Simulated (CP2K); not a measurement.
# GeH2ClO (SMILES [O][GeH2][Cl]) at PM3

Aim: the vertical ionisation energy of GeH2ClO at PM3, from 2 runs. 

The results are computed with CP2K 2026.2.

5 further runs of the same task are left out: 5 that didn't finish. Runs told in other sessions of the task aren't counted.

**1. The system as given**

GeH2ClO has 5 atoms, charge 0, and is taken as a doublet. As SMILES, `[O][GeH2][Cl]`. Geometry: relaxed at PBE0-D4/def2-TZVP.

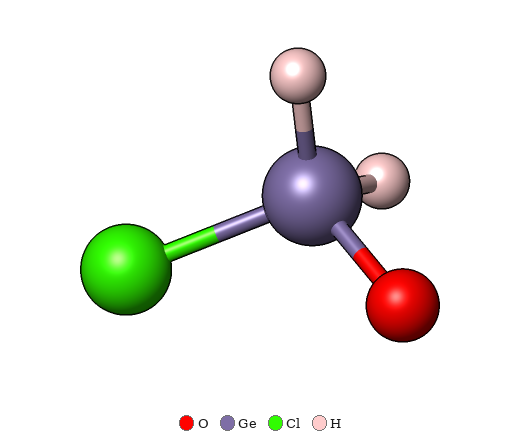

The structure, seen from a chosen angle (oxygen red, germanium purple, chlorine green, hydrogen pink).

**2. A single-point energy at PM3**

molecule.xyz

```xyz
5

O     -0.272400    -0.591800     1.625500
Ge     0.123700    -0.081200    -0.034500
Cl    -1.347100     1.290100    -0.778900
H      0.081000    -1.343800    -0.899000
H      1.464600     0.653000     0.045400
```

job.inp

```
&FORCE_EVAL
   METHOD QUICKSTEP
   &DFT
      CHARGE 0
      MULTIPLICITY 2
      SPIN_POLARIZED T
      &QS
         METHOD PM3
         EPS_DEFAULT 1.0E-10
         &SE
            &COULOMB
               CUTOFF [angstrom] 50
               RC_RANGE [angstrom] 0
            &END COULOMB
            &EXCHANGE
               CUTOFF [angstrom] 50
               RC_RANGE [angstrom] 0
            &END EXCHANGE
         &END SE
      &END QS
      &POISSON
         PERIODIC NONE
         POISSON_SOLVER ANALYTIC
      &END POISSON
      &SCF
         SCF_GUESS ATOMIC
         EPS_SCF 1.0E-06
         MAX_SCF 40
         &OT ON
            MINIMIZER DIIS
            PRECONDITIONER FULL_ALL
         &END OT
         &OUTER_SCF
            EPS_SCF 1.0E-06
            MAX_SCF 5
         &END OUTER_SCF
      &END SCF
      &PRINT
         &MOMENTS
            PERIODIC F
            REFERENCE COM
            MAX_MOMENT 1
         &END MOMENTS
         &MO_CUBES
            NLUMO 5
            NHOMO -1
            WRITE_CUBE F
         &END MO_CUBES
         &HIRSHFELD OFF
         &END HIRSHFELD
      &END PRINT
   &END DFT
   &SUBSYS
      &CELL
         ABC [angstrom] 12.8 12.6 12.5
         PERIODIC NONE
      &END CELL
      &TOPOLOGY
         COORD_FILE_NAME molecule.xyz
         COORD_FILE_FORMAT XYZ
         &CENTER_COORDINATES
         &END CENTER_COORDINATES
      &END TOPOLOGY
   &END SUBSYS
&END FORCE_EVAL

&GLOBAL
   PROJECT_NAME job
   RUN_TYPE ENERGY
   PRINT_LEVEL MEDIUM
&END GLOBAL
```

The run is started by

```sh
$ OMP_NUM_THREADS=1 cp2k.psmp -i job.inp > job.out 2>&1
```

Standard output:

```text
CP2K| version string:                                       CP2K version 2026.2
[...]
 GLOBAL| Method name                                                        CP2K
[...]
 GLOBAL| Run type                                                         ENERGY
[...]
                             - Atoms:                                          5
[...]
                             - Spherical basis functions:                     14
[...]
 Number of electrons:                                                         10
[...]
     1 OT DIIS     0.15E+00    0.0     0.12449463       -25.1742172233 -2.52E+01
[...]
     7 OT DIIS     0.15E+00    0.0     0.00000090       -26.7504725010 -4.55E-10
  *** SCF run converged in     7 steps ***
  Core-core repulsion energy [eV]:                            649.99381297481466
  Core Hamiltonian energy [eV]:                             -1132.18673607138044
  Two-electron integral energy [eV]:                         -491.44890494341223
  Electronic energy [eV]:                                   -1377.91118854308638
  Total energy [eV]:                                         -727.91737556827172
  Atomic reference energy [eV]:                               726.93904464413663
  Heat of formation [kcal/mol]:                               -22.56084885893699
[...]
 SE_DIPOLE| Moment [Debye]         -2.23842024       1.03045782       1.10024795
 SE_DIPOLE| Derivative [a.u.]       0.00000000       0.00000000       0.00000000
 *** WARNING in qs_scf_post_se.F:140 :: Printing of MO cube files not ***
 *** implemented for Semi-Empirical method.                           ***
 ENERGY| Total FORCE_EVAL ( QS ) energy [hartree]            -26.750472500974542
[...]
```

Wall time 0.7 s (1 thread of Arm Neoverse V2, shared host).

**3. The singlet cation**

molecule.xyz is that of step 2.

job.inp: that of step 2 with these lines changed.

```diff
@@ -1,7 +1,12 @@
+&GLOBAL
+   PROJECT job
+   RUN_TYPE ENERGY
+   PRINT_LEVEL MEDIUM
+&END GLOBAL
+
 &FORCE_EVAL
-   METHOD QUICKSTEP
+   METHOD Quickstep
    &DFT
-      CHARGE 0
-      MULTIPLICITY 2
-      SPIN_POLARIZED T
+      CHARGE 1
+      MULTIPLICITY 1
       &QS
@@ -20,2 +25,3 @@
       &END QS
+      # cluster boundary conditions
       &POISSON
@@ -37,2 +43,3 @@
       &END SCF
+      # extra output
       &PRINT
@@ -52,3 +59,5 @@
    &END DFT
+   # structure
    &SUBSYS
+      # vacuum box
       &CELL
@@ -65,7 +74 @@
 &END FORCE_EVAL
-
-&GLOBAL
-   PROJECT_NAME job
-   RUN_TYPE ENERGY
-   PRINT_LEVEL MEDIUM
-&END GLOBAL
```

The run is started by

```sh
$ OMP_NUM_THREADS=1 cp2k.psmp -i job.inp -o job.out
```

Standard output:

```text
CP2K| version string:                                       CP2K version 2026.2
[...]
 GLOBAL| Method name                                                        CP2K
[...]
 GLOBAL| Run type                                                         ENERGY
[...]
                             - Atoms:                                          5
[...]
                             - Spherical basis functions:                     14
[...]
 Number of electrons:                                                         18
[...]
     1 OT DIIS     0.15E+00    0.0     0.26217107       -24.7863696337 -2.48E+01
[...]
    10 OT DIIS     0.15E+00    0.0     0.00000065       -26.3178247642 -1.39E-10
  *** SCF run converged in    10 steps ***
  Core-core repulsion energy [eV]:                            649.99381297481466
  Core Hamiltonian energy [eV]:                             -1088.20336756876463
  Two-electron integral energy [eV]:                         -555.86975466651984
  Electronic energy [eV]:                                   -1366.13824490202478
  Total energy [eV]:                                         -716.14443192721001
  Atomic reference energy [eV]:                               726.93904464413663
  Heat of formation [kcal/mol]:                               248.92970260816554
[...]
 SE_DIPOLE| Moment [Debye]         -2.82070431       2.01032862      -0.11850698
 SE_DIPOLE| Derivative [a.u.]       0.00000000       0.00000000       0.00000000
 *** WARNING in qs_scf_post_se.F:140 :: Printing of MO cube files not ***
 *** implemented for Semi-Empirical method.                           ***
 ENERGY| Total FORCE_EVAL ( QS ) energy [hartree]            -26.317824764162538
[...]
```

It took 0.46 s on 1 thread of Arm Neoverse V2, shared host.

**4. Results**

At PM3:

| quantity | value |
| --- | --- |
| doublet GeH2ClO: total energy | -26.75047 Eh |
| doublet GeH2ClO: dipole moment | 2.70 D |
| doublet GeH2ClO: heat of formation | -22.6 kcal/mol |
| singlet cation: total energy | -26.31782 Eh |
| singlet cation: heat of formation | 248.9 kcal/mol |
| vertical ionisation energy (to the singlet cation) | 11.773 eV |

In words: Removing an electron at fixed nuclei costs 11.77 eV (271 kcal/mol). Only the singlet of the ionised species was computed; a triplet could lie lower.
